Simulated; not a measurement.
A series of calculations on C₃H₉AlSi

### Relaxation

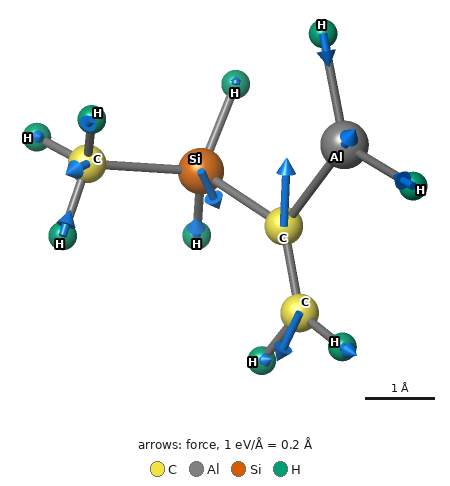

Starting geometry of C3H9AlSi with the computed forces as blue arrows. Style: ball-and-stick. Shown at a tilt.

The run was meant to prepare an end point of a later path (torsion) calculation, from a guessed geometry; whether the relaxed structure still is that end point isn't judged here.

The calculation used RKS r2SCAN-D4/STO-3G. Settings: no spin polarisation; force threshold 0.015 eV/Å; at most 40 steps.

What follows when this structure is relaxed?

It isn't relaxed: the largest force vector, on a C atom, is 5.18 eV/Å. The final displacements have little in common with the starting forces (cosine between the two patterns 0.13). The largest move after the best rigid fit is that of an H atom, 0.58 Å. By element the largest moves are H 0.58 Å, Al 0.30 Å, C 0.27 Å, Si 0.23 Å. Some distances before and after: Al–H 1.650 → 1.502 Å, H–Si 1.536 → 1.449 Å, C–Si 1.819 → 1.878 Å, C–H 1.155 → 1.095 Å. Bond angles that change, for instance: Al–C–Si 116.3° → 122.9°, C–C–Si 124.9° → 118.6°, C–Si–H 105.2° → 111.0°. Among other motions, groups turn about C–Si by about 25°. Over 12 accepted moves (13 points after the start) the energy falls by 22.5 kcal/mol. Largest force component: 4.8 eV/Å at the start, 0.015 eV/Å at the end. The line search rejected the trial step at point 2 of the run, counted from 0. The run took 46 s on 1 thread of AMD EPYC 7R13 Processor (Zen 3), on a shared host, peak memory 0.17 GiB.

Limits of the set-up: STO-3G is a minimal basis, so the numbers are rough.

### Relaxation

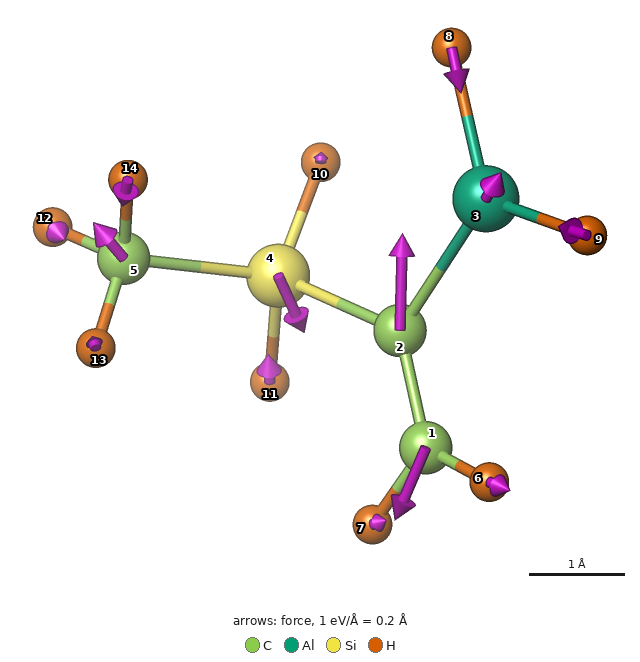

Starting geometry of C3H9AlSi with the computed forces as purple arrows. A ball-and-stick model, seen at a tilt.

The run was meant to prepare an end point of a later path (torsion) calculation, from a guessed geometry; whether the relaxed structure still is that end point isn't judged here.

Theory: RKS r2SCAN-D4/STO-3G.

Input
```yaml
crystal:
  periodic: [false, false, false]
  atoms:
    - { symbol: C, position_ang: [-1.5082, -0.3047, 1.2786] }
    - { symbol: C, position_ang: [-0.456, -0.5715, 0.5819] }
    - { symbol: Al, position_ang: [1.0326, -1.4725, 1.4486] }
    - { symbol: Si, position_ang: [-0.1961, -0.0676, -1.1924] }
    - { symbol: C, position_ang: [0.5866, 1.5706, -1.3017] }
    - { symbol: H, position_ang: [-1.6541, -0.5091, 2.3137] }
    - { symbol: H, position_ang: [-2.3533, 0.2646, 0.793] }
    - { symbol: H, position_ang: [2.4291, -1.7741, 0.6235] }
    - { symbol: H, position_ang: [0.9709, -1.863, 3.0457] }
    - { symbol: H, position_ang: [0.5357, -1.0824, -1.8763] }
    - { symbol: H, position_ang: [-1.6059, 0.0183, -1.7967] }
    - { symbol: H, position_ang: [0.69726, 1.83817, -2.40327] }
    - { symbol: H, position_ang: [-0.00311, 2.32159, -0.72979] }
    - { symbol: H, position_ang: [1.64374, 1.53368, -0.83904] }
basis:
  gaussian: { orbitals: STO-3G }
hamiltonian:
  xc: r2scan
  dispersion: d4
relax:
  f_tol: 0.015
  max_steps: 40
```

Run as
```bash
dft run input.yaml --threads 1 --pin off --max-ram 2048MiB --backend cpu --events-out ev --progress --plain --runs-dir out
```

### What follows when this structure is relaxed?

It isn't relaxed: the largest force vector, on C2, is 5.16 eV/Å. The final displacements have little in common with the starting forces (cosine between the two patterns 0.13). The energy falls by 22.4 kcal/mol in 13 accepted moves (14 points after the start). Largest force component: 4.7 eV/Å at the start, 0.011 eV/Å at the end. The line search rejected the trial step at point 2 of the run, counted from 0. The largest move after the best rigid fit is that of H8, 0.56 Å. By element the largest moves are H 0.56 Å, Al 0.30 Å, C 0.27 Å, Si 0.22 Å. Among the contacts that change: Al3–H8 1.650 → 1.502 Å, Si4–H11 1.536 → 1.449 Å, Si4–C5 1.819 → 1.878 Å, C5–H14 1.155 → 1.096 Å. Bond angles that change, for instance: Al3–C2–Si4 116.3° → 123.0°, C1–C2–Si4 124.9° → 118.7°, C2–Si4–H11 105.2° → 111.0°. Among other motions, groups turn about C2–Si4 by about 25°. The run took 48 s on 1 thread of AMD EPYC 7R13 Processor (Zen 3), on a shared host, peak memory 0.17 GiB.

Limits of the set-up: STO-3G is a minimal basis, so the numbers are rough.

### Path

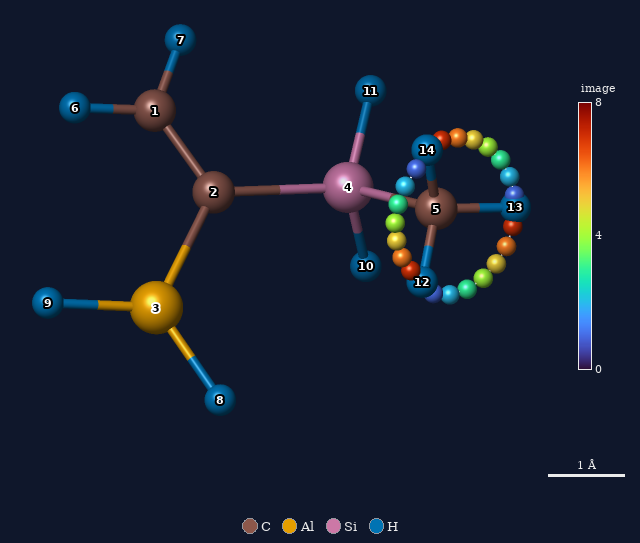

A search for the minimum-energy path of C$_{3}$H$_{9}$AlSi by the nudged elastic band. Images are numbered from 0 (start) to 8 (end). The start is drawn whole; smaller spheres mark the moving atoms (H) in the later images, joined by lines and coloured by the number of the image. The picture is a ball-and-stick view, seen at a tilt.

These are results of RKS r2SCAN-D4/STO-3G, not measurements. Settings: 7 movable images; climbing image; force threshold 0.05 eV/Å; iteration limit 53; starting path through a guess of the saddle point.

What moves, how far, and at what cost in energy?

Answer. The motion is a rotation about the Si4–C5 bond by about 120°. No bond forms or breaks between the ends. The two ends have the same energy, and the highest point, image 4, lies 0.056 eV above the start. The band converged in 26 iterations. The largest component of the band force went from 8.1 to 0.03 eV/Å. The climbing image converged on the top of the path. Its vibrational analysis gives one imaginary mode (151i cm⁻¹), as a transition state must have.

Limits of the set-up: STO-3G is a minimal basis, so the numbers are rough.

Cost: 7.8 min on 1 thread of AMD EPYC 7R13 Processor (Zen 3), on a shared host, peak memory 0.15 GiB.
